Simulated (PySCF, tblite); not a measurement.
# C12H9B: excited states

Aim: compute the excited states of C12H9B (`B1c2ccccc2-c2ccccc21`).

Computed with tblite 0.8.0 and PySCF 2.14.0 and routines of our own; the level stands in each step. Atoms count from 0.

### 1 The system as given

22 atoms, charge 0, multiplicity 1; geometry from: force field or distance geometry start.

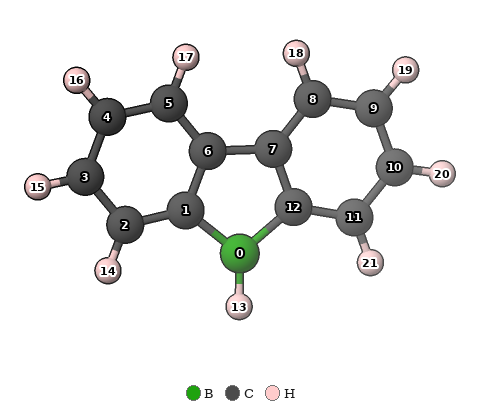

The starting geometry (boron green, carbon dark grey, hydrogen pink).

### 2 Optimising the geometry with GFN2-xTB

Job settings and geometry (Å):

```
{"job": {"kind": "relax", "xc": "GFN2-xTB", "basis": "xTB"}, "charge": 0, "multiplicity": 1}
B      0.096500    -1.878600    -0.496600
C     -1.168900    -0.979900    -0.237600
C     -2.508700    -1.317500    -0.273900
C     -3.461600    -0.306100     0.002200
C     -3.040400     0.987700     0.348100
C     -1.676200     1.303600     0.383200
C     -0.745800     0.300900     0.093000
C      0.720100     0.376700     0.080500
C      1.544500     1.464300     0.341900
C      2.926500     1.291800     0.261400
C      3.469800     0.037100    -0.088200
C      2.624800    -1.055400    -0.347700
C      1.244900    -0.860300    -0.251700
H      0.145900    -3.017300    -0.798900
H     -2.840400    -2.307900    -0.529300
H     -4.520100    -0.544400    -0.008900
H     -3.773000     1.756100     0.564200
H     -1.348700     2.299500     0.639200
H      1.122600     2.433700     0.610600
H      3.595300     2.128900     0.463800
H      4.542900    -0.078300    -0.144000
H      3.039500    -2.015100    -0.612300
```

Run with:

```sh
OMP_NUM_THREADS=1 python excited_run.py task.json out
```

The driver reads the jobs from task.json and runs them one after another.

The log of the run:

```text
step      E/eV     max force
  0    -856.61136    1.840
  1    -856.70881    0.747
  2    -856.72806    0.247
  3    -856.73593    0.177
  4    -856.74035    0.159
  5    -856.74227    0.087
  6    -856.74307    0.074
  7    -856.74360    0.058
  8    -856.74426    0.057
  9    -856.74500    0.073
 10    -856.74567    0.056
 11    -856.74613    0.047
 12    -856.74647    0.045
 13    -856.74678    0.044
 14    -856.74709    0.043
 15    -856.74740    0.038
 16    -856.74772    0.037
 17    -856.74804    0.043
 18    -856.74826    0.036
 19    -856.74840    0.022
 20    -856.74849    0.025
 21    -856.74859    0.023
 22    -856.74869    0.019
 23    -856.74874    0.016
 24    -856.74876    0.010
```

The steps of the relaxation:

| step | energy from step 0 (eV) | largest force (eV/Å) |
| --- | --- | --- |
| 0 | 0.0000 | 1.8403 |
| 1 | -0.0974 | 0.7473 |
| 2 | -0.1167 | 0.2469 |
| 3 | -0.1246 | 0.1772 |
| 4 | -0.1290 | 0.1589 |
| 5 | -0.1309 | 0.0875 |
| 6 | -0.1317 | 0.0741 |
| 7 | -0.1322 | 0.0581 |
| 8 | -0.1329 | 0.0569 |
| 9 | -0.1336 | 0.0726 |
| 10 | -0.1343 | 0.0564 |
| 11 | -0.1348 | 0.0471 |
| 12 | -0.1351 | 0.0453 |
| 13 | -0.1354 | 0.0443 |
| 14 | -0.1357 | 0.0425 |
| 15 | -0.1360 | 0.0385 |
| 16 | -0.1364 | 0.0372 |
| 17 | -0.1367 | 0.0430 |
| 18 | -0.1369 | 0.0360 |
| 19 | -0.1370 | 0.0223 |
| 20 | -0.1371 | 0.0251 |
| 21 | -0.1372 | 0.0232 |
| 22 | -0.1373 | 0.0188 |
| 23 | -0.1374 | 0.0164 |
| 24 | -0.1374 | 0.0102 |

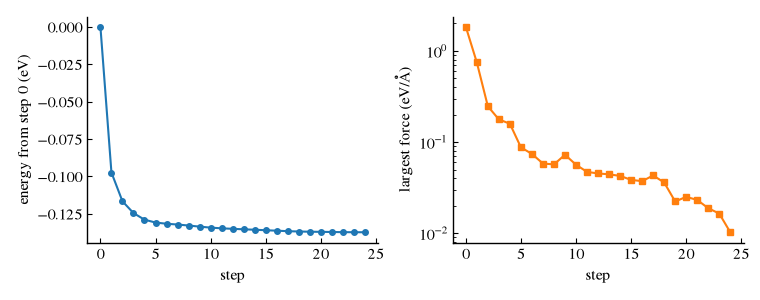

Energy and largest force along the relaxation.

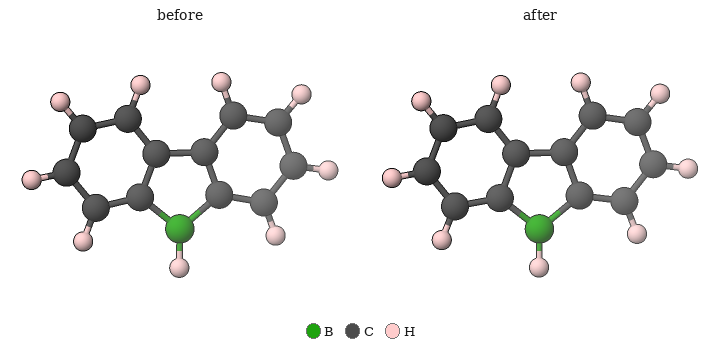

Before and after, at one scale.

Distances of close pairs at the start and the end, largest changes first:

| bond | before (Å) | after (Å) | change (Å) |
| --- | --- | --- | --- |
| C7–C12 | 1.384 | 1.415 | +0.031 |
| C9–C10 | 1.411 | 1.382 | -0.029 |
| C1–C6 | 1.389 | 1.415 | +0.027 |
| C2–C3 | 1.417 | 1.392 | -0.025 |
| C3–C4 | 1.404 | 1.382 | -0.021 |
| C5–C6 | 1.398 | 1.379 | -0.020 |
| B0–C1 | 1.574 | 1.558 | -0.015 |
| C10–C11 | 1.405 | 1.392 | -0.014 |

The final coordinates are the input of the step that follows.

### 3 Infrared spectrum with GFN2-xTB

Job settings and geometry (Å):

```
{"job": {"kind": "ir", "xc": "GFN2-xTB", "basis": "xTB"}, "charge": 0, "multiplicity": 1}
B      0.088634    -1.896535    -0.502285
C     -1.173926    -1.022539    -0.236581
C     -2.532104    -1.291632    -0.270496
C     -3.451333    -0.287770     0.018661
C     -3.017869     0.984839     0.340841
C     -1.658259     1.282525     0.381326
C     -0.749346     0.286429     0.094404
C      0.717884     0.360651     0.073767
C      1.528926     1.444017     0.336969
C      2.910138     1.285880     0.258759
C      3.461254     0.063378    -0.076889
C      2.640620    -1.028547    -0.342783
C      1.263472    -0.898708    -0.272035
H      0.140662    -3.022513    -0.800182
H     -2.881301    -2.283647    -0.521863
H     -4.509887    -0.503453    -0.008813
H     -3.739414     1.757831     0.564843
H     -1.331436     2.281119     0.633645
H      1.109667     2.404162     0.601218
H      3.556170     2.128006     0.463346
H      4.535241    -0.043800    -0.132237
H      3.081797    -1.980308    -0.604464
```

The log of the run:

```text
mode    cm-1     km/mol
  1      88.0      0.40
  2     101.6      0.01
  3     201.1      0.29
  4     211.6      0.10
  5     243.4      0.00
  6     365.1      0.27
  7     394.1      0.00
  8     402.4      0.05
  9     418.6      1.27
 10     461.6      0.12
 11     517.5      3.03
 12     526.1      0.01
 13     587.2      1.95
 14     590.6      0.88
 15     644.0     31.85
 16     702.1      0.00
 17     715.8    106.70
 18     743.2      0.36
 19     772.3      0.03
 20     779.0      2.83
 21     783.1      0.02
 22     820.6      8.15
 23     879.7      0.07
 24     880.4      0.64
 25     914.2      0.16
 26     914.4      0.02
 27     926.9      0.00
 28     928.7      0.02
 29     947.1     16.24
 30    1017.2     21.66
 31    1077.8      3.49
 32    1084.6      3.43
 33    1087.7     12.09
 34    1119.8     33.83
 35    1169.4     22.86
 36    1173.5     11.87
 37    1187.2      3.06
 38    1193.1     16.51
 39    1232.3      2.39
 40    1259.3     21.03
 41    1267.0      0.33
 42    1299.4      6.73
 43    1367.0      0.63
 44    1411.4      2.36
 45    1431.8      4.85
 46    1445.5     14.22
 47    1461.6      6.49
 48    1574.5      4.07
 49    1576.1     26.59
 50    1591.2      7.20
 51    1593.6     54.20
 52    2682.0    170.30
 53    3064.2      3.66
 54    3064.7      8.10
 55    3067.3      6.46
 56    3069.0     32.69
 57    3074.7     33.51
 58    3077.2    119.37
 59    3083.7    148.66
 60    3085.2     27.39
```

The strongest bands and the atoms that carry them (share of the mass-weighted mode):

| cm⁻¹ | km/mol | atoms |
| --- | --- | --- |
| 716 | 106.7 | H13 18 %, B0 17 %, C1 11 %, C12 11 % |
| 1120 | 33.8 | C1 13 %, C12 13 % |
| 1594 | 54.2 | C5 14 %, C6 14 %, C8 14 %, C7 13 % |
| 2682 | 170.3 | H13 91 % |
| 3069 | 32.7 | H21 24 %, H19 24 %, H18 15 %, H16 14 % |
| 3075 | 33.5 | H17 22 %, H18 16 %, H15 15 % |
| 3077 | 119.4 | H18 28 %, H17 21 %, H20 15 %, H15 11 % |
| 3084 | 148.7 | H20 20 %, H19 20 %, H15 18 %, H16 15 % |

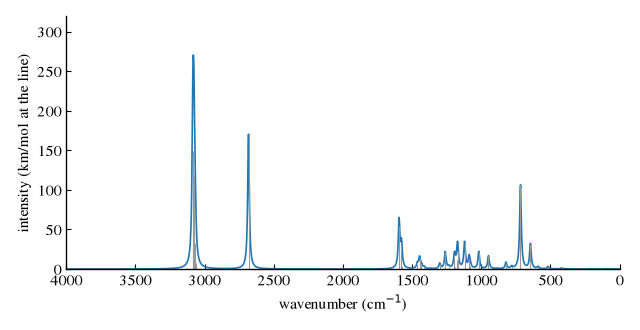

The infrared spectrum from these modes, unscaled. Lines are broadened to a width of 14 cm⁻¹ (Lorentzian).

### 4 Excited states: TDA LC-wPBE/def2-SVP

The job, as its differences from that of step 3:

```diff
@@ -1,2 +1,2 @@
-{"job": {"kind": "ir", "xc": "GFN2-xTB", "basis": "xTB"}, "charge": 0, "multiplicity": 1}
+{"job": {"kind": "states", "xc": "LC-wPBE", "basis": "def2-SVP", "tda": true, "soc": true, "nstates": 6, "ntriplets": 5, "nquad": 4}, "charge": 0, "multiplicity": 1}
 B      0.088634    -1.896535    -0.502285
```

Level: TDA LC-wPBE/def2-SVP excited states, vertical, gas phase, spin-orbit mean-field couplings.

The log of the run:

```text
coarse grid: 19704 points
cycle   1  E = -486.6896541868  dE =  3.591e+00  |g| = 3.546e-01  |ddm| = 6.495e+00
cycle   2  E = -486.7345238236  dE = -4.487e-02  |g| = 1.647e-01  |ddm| = 1.170e+00
cycle   3  E = -486.7402581211  dE = -5.734e-03  |g| = 9.144e-02  |ddm| = 3.709e-01
cycle   4  E = -486.7425338671  dE = -2.276e-03  |g| = 2.136e-02  |ddm| = 1.537e-01
cycle   5  E = -486.7426521934  dE = -1.183e-04  |g| = 4.016e-03  |ddm| = 3.197e-02
cycle   6  E = -486.7426597280  dE = -7.535e-06  |g| = 2.159e-03  |ddm| = 9.334e-03
final grid: 194056 points
cycle   7  E = -486.8309485948  dE = -3.798e-05  |g| = 3.933e-03  |ddm| = 3.850e-02
cycle   8  E = -486.8309507622  dE = -2.167e-06  |g| = 3.038e-03  |ddm| = 9.694e-03
cycle   9  E = -486.8309531015  dE = -2.339e-06  |g| = 5.985e-04  |ddm| = 3.545e-03
cycle  10  E = -486.8309532021  dE = -1.006e-07  |g| = 2.209e-04  |ddm| = 1.048e-03
cycle  11  E = -486.8309532218  dE = -1.970e-08  |g| = 5.303e-05  |ddm| = 4.343e-04
cycle  12  E = -486.8309532238  dE = -1.979e-09  |g| = 2.515e-05  |ddm| = 1.225e-04
cycle  13  E = -486.8309532244  dE = -5.998e-10  |g| = 1.139e-05  |ddm| = 8.181e-05
converged SCF energy = -486.8309532244

Singlet excitations
state   eV       nm        f     d(h-e)  d(exc)  Lambda  PR(NTO)  |dmu|/D   mu/D   main configurations
  1   3.4485   359.5   0.00102   0.808   3.376   0.647   1.056    2.500    3.397   H->L 0.93
  2   4.6384   267.3   0.03626   0.248   3.339   0.672   1.933    0.814    1.712   H-1->L 0.63, H->L+1 0.26
  3   5.1076   242.7   0.00000   0.064   2.814   0.525   1.047    0.491    1.389   H-4->L 0.90
  4   5.2212   237.5   0.00496   0.275   3.032   0.750   2.075    0.701    1.599   H-2->L 0.58, H->L+2 0.17
  5   5.5418   223.7   0.00009   0.383   2.811   0.518   1.070                     H-5->L 0.84
  6   5.9481   208.4   1.59198   0.189   3.465   0.703   1.896                     H->L+1 0.65, H-1->L 0.28

Triplet excitations (Tamm-Dancoff)
state   eV     d(h-e)  d(exc)  Lambda  PR(NTO)   main configurations
  1   2.5341   0.361   3.083   0.663   1.258   H->L 0.79
  2   3.7980   0.244   2.658   0.779   2.064   H-2->L 0.47, H-1->L+2 0.18, H-3->L 0.13
  3   3.8221   0.580   3.153   0.668   1.338   H-1->L 0.76, H-2->L+2 0.11
  4   4.0456   0.221   3.141   0.738   1.351   H->L+1 0.70, H-1->L+1 0.09
  5   4.4150   0.194   2.811   0.757   1.798   H-3->L 0.35, H-2->L 0.29, H->L+2 0.14
S1 - T1 = 0.9144 eV

Spin-orbit couplings |<S|Hso|T>| (cm-1)
             T1       T2       T3       T4       T5
S0        0.019    0.004    0.004    0.006    0.006
S1        0.001    0.020    0.000    0.001    0.024
S2        0.001    0.025    0.000    0.000    0.013
S3        1.676    0.339    1.432    0.399    0.831
S4        0.015    0.003    0.011    0.030    0.004
S5        1.310    0.960    0.019    0.272    2.034
S6        0.002    0.017    0.001    0.000    0.044
T1 sublevels (cm-1): 0.000 0.000 0.000   radiative rates (1/s): 3.27e-07 3.19e-05 1.31e-05
```

Wall time 1.8 min (1 thread of Arm Neoverse V1, shared host); peak memory 1.1 GiB.

In short:

| quantity | value |
| --- | --- |
| S1 less T1 | 0.91 eV |

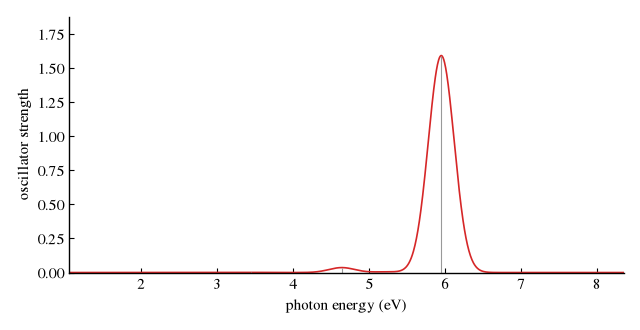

Absorption lines of the singlets. Lines are broadened to a width of 0.40 eV (Gaussian).

Orbitals, density, ELF and potential are computed afterwards from the orbital file.

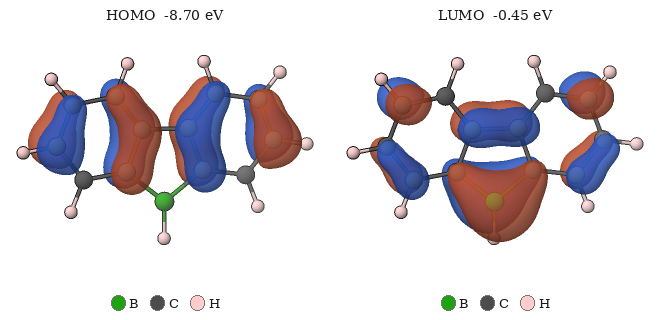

LC-wPBE/def2-SVP orbitals near the gap, drawn at the value that encloses 70 % of each; the two colours are the two signs.

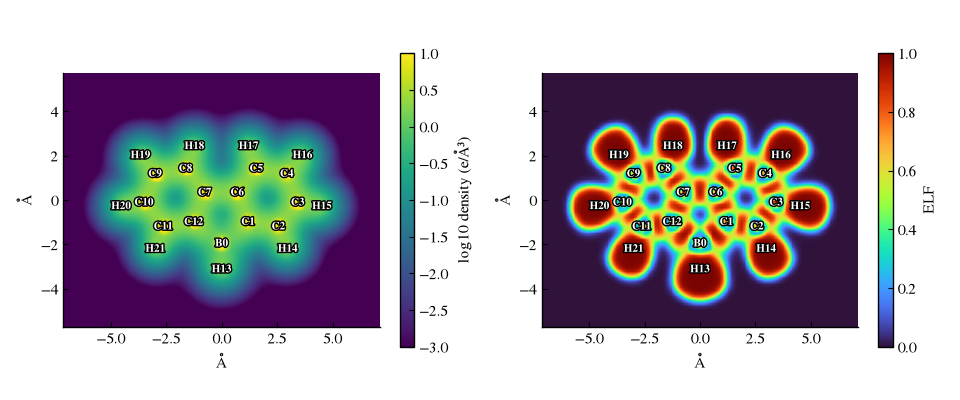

Density (left) and ELF (right) in a plane through or near 22 of the atoms.

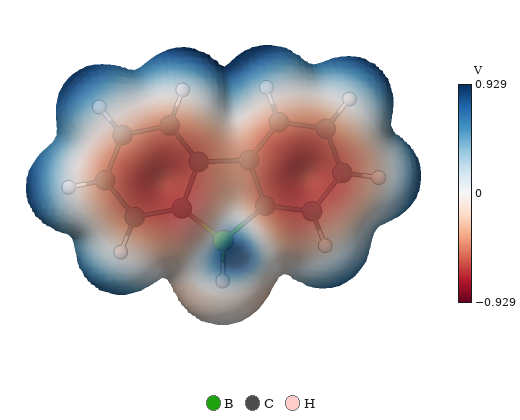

Electrostatic potential on the surface of density 0.002 e/bohr³; red is low, blue high. It runs from -0.65 V near C12 to 0.93 V near H17.

### 5 Results

```
                                                                  quantity                  value
                                 strongest single infrared mode (GFN2-xTB)  2682 cm⁻¹, 170 km/mol
                                              zero-point energy (GFN2-xTB)         104.9 kcal/mol
                                 S1 less T1 (step 4, TDA LC-wPBE/def2-SVP)                0.91 eV
potential on the surface of density 0.002 e/bohr³, 1st and 99th percentile     -0.65 V and 0.93 V
```

**Reading.** All 60 modes are real, so the xTB geometry is a minimum. The strongest single mode, at 2682 cm⁻¹, moves mainly H13. Unscaled tight-binding wavenumbers are off by several per cent, some by more. Its intensities can rank the bands wrongly. In step 4, the number of triplets below S1 is 1, and the largest singlet-triplet spin-orbit coupling is S5–T5, 2.03 cm⁻¹. At LC-wPBE/def2-SVP, counted by nearest atom on the grid, the HOMO lies on 4 C atoms about 13 % each; C1, C12 about 10 % each, the LUMO on B0 31 %; 6 C atoms about 7 % each.
